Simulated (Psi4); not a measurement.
# Single-point calculation, with input and output: SiN2H4F (part 1 of 2)

- system: SiN2H4F, multiplicity 2
- method: MP2/def2-SVP, UHF (Psi4 1.11)

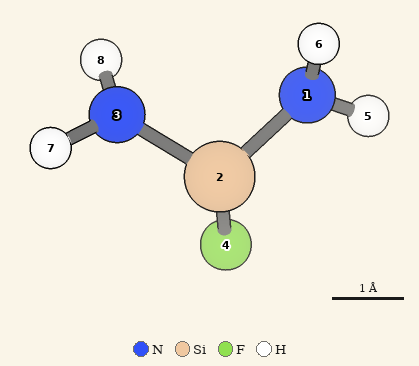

Figure 1. The input geometry (ball-and-stick view, seen at a tilt; atoms are numbered from 1 in the order of the input).

### Input file (job.inp)
```
memory 1600 mb

molecule system {
  0 2
  N
  Si 1 r2
  N 2 r3 1 a3
  F 2 r4 3 a4 1 d4
  H 1 r5 2 a5 4 d5
  H 1 r6 5 a6 2 d6
  H 3 r7 2 a7 4 d7
  H 3 r8 7 a8 2 d8

  r2 = 1.711909
  r3 = 1.700646
  a3 = 106.62746
  r4 = 1.611453
  a4 = 115.94856
  d4 = -114.49313
  r5 = 1.007974
  a5 = 119.28819
  d5 = -36.8377
  r6 = 1.007724
  a6 = 111.46747
  d6 = 145.1025
  r7 = 1.156299
  a7 = 121.68065
  d7 = 83.19919
  r8 = 1.00932
  a8 = 112.65659
  d8 = 156.78453
  units angstrom
  symmetry c1
}

set {
  basis def2-SVP
  reference uhf
  num_frozen_docc 8
}

set reference uhf
set stability_analysis follow
set max_attempts 5
energy('scf')
set stability_analysis none
set guess read
set guess_mix false

E, wfn = energy('mp2', return_wfn=True)
```

Machine: 1 thread of Intel Xeon @ 2.50GHz (Skylake/Cascade Lake), 176 GiB of memory available, shared host.

Launch command:
```bash
psi4 job.inp job.out -n 1
```

### Output
```
Psi4 1.11 release

   => Loading Basis Set <=

    Name: DEF2-SVP
    Role: ORBITAL
    Keyword: BASIS

         ---------------------------------------------------------
                                   SCF
                              UHF Reference
                        1 Threads,   1525 MiB Core
         ---------------------------------------------------------

  ==> Geometry <==

    Molecular point group: c1
    Full point group: C1

    Geometry (in Angstrom), charge = 0, multiplicity = 2:

       Center              X                  Y                   Z               Mass
    ------------   -----------------  -----------------  -----------------  -----------------
         N           -0.315121000776     0.134739001425    -1.548711168778    14.003074004430
         SI          -0.315121000776     0.134739001425     0.163197831222    27.976926534650
         N           -0.315121000776    -1.494795410018     0.649833649096    14.003074004430
         F            1.003483096434     0.982266840138     0.537043479366    18.998403162730
         H           -0.008228698381     0.958557882745    -2.041814758492     1.007825032230
         H           -1.061542207008    -0.331993845251    -2.039143114002     1.007825032230
         H           -0.614163019920    -1.808421908114     1.721859613278     1.007825032230
         H            0.271849574491    -2.177965450443     0.194343690880     1.007825032230

  Running in c1 symmetry.

  Rotational constants: A =      0.24183  B =      0.20938  C =      0.12431 [cm^-1]
  Rotational constants: A =   7249.96525  B =   6276.90948  C =   3726.57719 [MHz]
  Nuclear repulsion =  174.338589444710692

  Charge       = 0
  Multiplicity = 2
  Electrons    = 41
  Nalpha       = 21
  Nbeta        = 20

  ==> Algorithm <==

  SCF Algorithm Type is DF.
  DIIS enabled.
  MOM disabled.
  Fractional occupation disabled.
  Guess Type is SAD.
  Energy threshold   = 1.00e-06
  Density threshold  = 1.00e-06
  Integral threshold = 1.00e-12

  ==> Primary Basis <==

  Basis Set: DEF2-SVP
    Blend: DEF2-SVP
    Number of shells: 38
    Number of basis functions: 80
    Number of Cartesian functions: 84
    Spherical Harmonics?: true
    Max angular momentum: 2

   => Loading Basis Set <=

    Name: (DEF2-SVP AUX)
    Role: JKFIT
    Keyword: DF_BASIS_SCF

  ==> Integral Setup <==

  DFHelper Memory: AOs need 0.023 GiB; user supplied 1.118 GiB.
  SCF_SUBTYPE=INCORE selected. In-core MEM_DF algorithm will be used.
  Using in-core AOs.

  ==> MemDFJK: Density-Fitted J/K Matrices <==

    J tasked:                   Yes
    K tasked:                   Yes
    wK tasked:                   No
    Memory [MiB]:              1144
    Algorithm:                 Core
    Schwarz Cutoff:           1E-12
    Mask sparsity (%):       0.9062
    Fitting Condition:        1E-10

   => Auxiliary Basis Set <=

  Basis Set: (DEF2-SVP AUX)
    Blend: DEF2-UNIVERSAL-JKFIT
    Number of shells: 137
    Number of basis functions: 431
    Number of Cartesian functions: 514
    Spherical Harmonics?: true
    Max angular momentum: 4

  Minimum eigenvalue in the overlap matrix is 1.7707021781E-02.
  Reciprocal condition number of the overlap matrix is 3.7376088084E-03.
    Using symmetric orthogonalization.

  ==> Pre-Iterations <==

  SCF Guess: Superposition of Atomic Densities via on-the-fly atomic UHF (no occupation information).

   -------------------------
    Irrep   Nso     Nmo
   -------------------------
     A         80      80
   -------------------------
    Total      80      80
   -------------------------

  ==> Iterations <==

                           Total Energy        Delta E     RMS |[F,P]|

   @DF-UHF iter SAD:  -498.41315975872277   -4.98413e+02   0.00000e+00
   @DF-UHF iter   1:  -499.23970920744131   -8.26549e-01   7.34769e-03 ADIIS/DIIS
   @DF-UHF iter   2:  -499.36342318150463   -1.23714e-01   4.01467e-03 ADIIS/DIIS
   @DF-UHF iter   3:  -499.40497080925570   -4.15476e-02   4.96371e-04 ADIIS/DIIS
   @DF-UHF iter   4:  -499.40651475070632   -1.54394e-03   9.19902e-05 DIIS
   @DF-UHF iter   5:  -499.40657433111471   -5.95804e-05   3.38862e-05 DIIS
   @DF-UHF iter   6:  -499.40658365122982   -9.32012e-06   1.48113e-05 DIIS
   @DF-UHF iter   7:  -499.40658540302206   -1.75179e-06   6.05588e-06 DIIS
   @DF-UHF iter   8:  -499.40658580986553   -4.06843e-07   2.11666e-06 DIIS
   @DF-UHF iter   9:  -499.40658586275185   -5.28863e-08   8.50112e-07 DIIS
  Energy and wave function converged.

    Wavefunction stable under totally symmetric rotations.
    Lowest totally symmetric eigenvalue: 0.207526
    Lowest UHF->UHF stability eigenvalues:
       A 0.207526

    Stability analysis over.

  ==> Post-Iterations <==

   @Spin Contamination Metric:   3.309803606E-03
   @S^2 Expected:                7.500000000E-01
   @S^2 Observed:                7.533098036E-01
   @S   Expected:                5.000000000E-01
   @S   Observed:                5.000000000E-01

    Orbital Energies [Eh]
    ---------------------

    Alpha Occupied:

       1A    -68.802502     2A    -26.250248     3A    -15.551957
       4A    -15.539482     5A     -6.165218     6A     -4.279877
       7A     -4.274016     8A     -4.272606     9A     -1.535407
      10A     -1.135950    11A     -1.097802    12A     -0.743914
      13A     -0.672637    14A     -0.656413    15A     -0.643767
      16A     -0.639356    17A     -0.610934    18A     -0.555765
      19A     -0.456113    20A     -0.421211    21A     -0.320209

    Alpha Virtual:

      22A      0.167075    23A      0.186860    24A      0.226973
      25A      0.236569    26A      0.259533    27A      0.266201
      28A      0.331617    29A      0.384506    30A      0.569503
      31A      0.608386    32A      0.636087    33A      0.655945
      34A      0.684061    35A      0.768624    36A      0.812225
      37A      0.841951    38A      0.902587    39A      0.983260
      40A      1.002370    41A      1.010192    42A      1.045179
      43A      1.075375    44A      1.126685    45A      1.147018
      46A      1.162166    47A      1.218227    48A      1.243002
      49A      1.352579    50A      1.537600    51A      1.559972
      52A      1.605689    53A      1.627942    54A      1.649412
      55A      1.860010    56A      1.874486    57A      1.924443
      58A      2.004227    59A      2.049297    60A      2.126877
      61A      2.171629    62A      2.289866    63A      2.456451
      64A      2.467943    65A      2.473495    66A      2.813248
      67A      2.905599    68A      2.953169    69A      2.973351
      70A      3.063070    71A      3.119022    72A      3.354673
      73A      3.478655    74A      3.483374    75A      3.487712
      76A      3.556952    77A      3.588955    78A      3.646710
      79A      3.721821    80A      3.970428

    Beta Occupied:

       1A    -68.796622     2A    -26.246467     3A    -15.548878
       4A    -15.534484     5A     -6.155512     6A     -4.270329
       7A     -4.269034     8A     -4.261368     9A     -1.524808
      10A     -1.122991    11A     -1.088287    12A     -0.724255
      13A     -0.666691    14A     -0.643308    15A     -0.629641
      16A     -0.628156    17A     -0.605322    18A     -0.544288
      19A     -0.424332    20A     -0.411626

    Beta Virtual:

      21A      0.087004    22A      0.175782    23A      0.198235
      24A      0.243384    25A      0.260904    26A      0.263704
      27A      0.301001    28A      0.342700    29A      0.432017
      30A      0.584375    31A      0.623973    32A      0.656511
      33A      0.688814    34A      0.709467    35A      0.776278
      36A      0.855008    37A      0.861988    38A      0.911757
      39A      0.989852    40A      1.010048    41A      1.019285
      42A      1.051047    43A      1.082449    44A      1.132544
      45A      1.152894    46A      1.171872    47A      1.225624
      48A      1.253365    49A      1.363120    50A      1.540321
      51A      1.563204    52A      1.610345    53A      1.634707
      54A      1.654848    55A      1.863126    56A      1.876854
      57A      1.926068    58A      2.005100    59A      2.053108
      60A      2.128843    61A      2.172371    62A      2.292374
      63A      2.462845    64A      2.470375    65A      2.479032
      66A      2.816890    67A      2.908907    68A      2.961790
      69A      2.981738    70A      3.067914    71A      3.124670
      72A      3.357228    73A      3.482399    74A      3.486908
      75A      3.490949    76A      3.562901    77A      3.593757
      78A      3.650597    79A      3.724792    80A      3.976430

    Final Occupation by Irrep:
              A
    DOCC [    20 ]
    SOCC [     1 ]
    NA   [    21 ]
    NB   [    20 ]

  @DF-UHF Final Energy:  -499.40658586275185

   => Energetics <=

    Nuclear Repulsion Energy =            174.3385894447106921
    One-Electron Energy =               -1038.7685405704405639
    Two-Electron Energy =                 365.0233652629780181
    Total Energy =                       -499.4065858627518537

  UHF NO Occupations:
  HONO-2 :   19  A 1.9997351
  HONO-1 :   20  A 1.9988914
  HONO-0 :   21  A 1.0000000
  LUNO+0 :   22  A 0.0011086
  LUNO+1 :   23  A 0.0002649
  LUNO+2 :   24  A 0.0001045
  LUNO+3 :   25  A 0.0000576

Computation Completed

Properties will be evaluated at   0.000000,   0.000000,   0.000000 [a0]

Properties computed using the SCF density matrix

 Multipole Moments:

 ------------------------------------------------------------------------------------
     Multipole            Electronic (a.u.)      Nuclear  (a.u.)        Total (a.u.)
 ------------------------------------------------------------------------------------

 L = 1.  Multiply by 2.5417464519 to convert [e a0] to [Debye]
 Dipole X            :          1.6771312           -2.2754655           -0.5983343
 Dipole Y            :          3.5502770           -4.0694697           -0.5191927
 Dipole Z            :          2.2877912           -2.5298449           -0.2420537
 Magnitude           :                                                    0.8283447

 ------------------------------------------------------------------------------------

	total time  =          3 seconds =       0.05 minutes

    SCF Algorithm Type (re)set to DF.

   => Loading Basis Set <=

    Name: DEF2-SVP
    Role: ORBITAL
    Keyword: BASIS

         ---------------------------------------------------------
                                   SCF
                              UHF Reference
                        1 Threads,   1525 MiB Core
         ---------------------------------------------------------

  ==> Geometry <==

    Molecular point group: c1
    Full point group: C1

    Geometry (in Angstrom), charge = 0, multiplicity = 2:
```

Time and hardware: the Psi4 run behind this (8 atoms in its input) took 6.9 s of wall time on one thread of Intel Xeon Platinum 8259CL (Skylake/Cascade Lake). The machine was shared, so the time is rough.
